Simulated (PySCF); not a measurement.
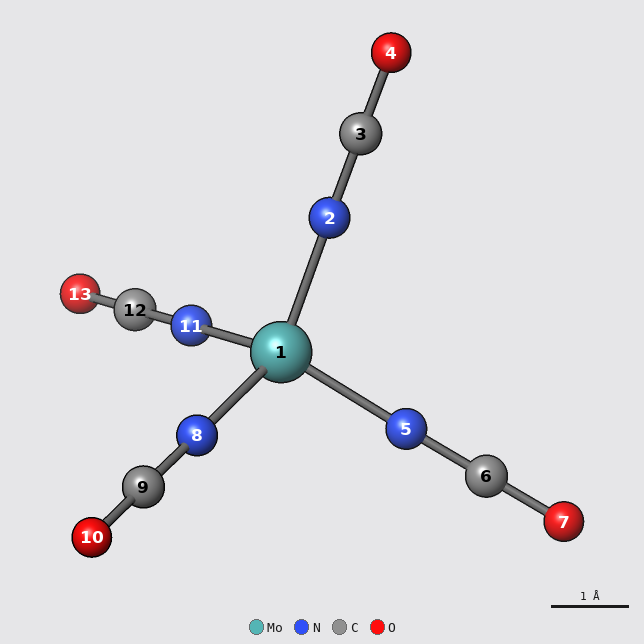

The view is orthographic, and the bar gives the scale. The species is neutral and a spin singlet. The computed structure is the end point of a PBE0-D3(BJ)/def2-SVP optimisation. No frequency run is at hand to confirm it as a minimum.

Write Cartesian coordinates in Å in the frame of the picture: x to the right, y up, z towards the viewer, origin at the mean of the atomic positions.

```xyz
13
C4MoN4O4
Mo   0.00  -0.01  -0.02
N    0.63   1.74   0.42
C    1.03   2.83   0.75
O    1.43   3.88   1.05
N    1.62  -1.00  -0.09
C    2.66  -1.62  -0.14
O    3.67  -2.21  -0.17
N   -1.10  -1.09   1.10
C   -1.79  -1.76   1.83
O   -2.46  -2.41   2.52
N   -1.17   0.34  -1.49
C   -1.90   0.55  -2.44
O   -2.61   0.75  -3.33
```

Timing: the PBE0-D3(BJ)/def2-SVP geometry optimisation behind this (13 atoms in its input) took 18 min on one thread of Intel Xeon at 2.7 GHz, with a peak memory of 0.98 GiB. The host was shared, so the time is rough.
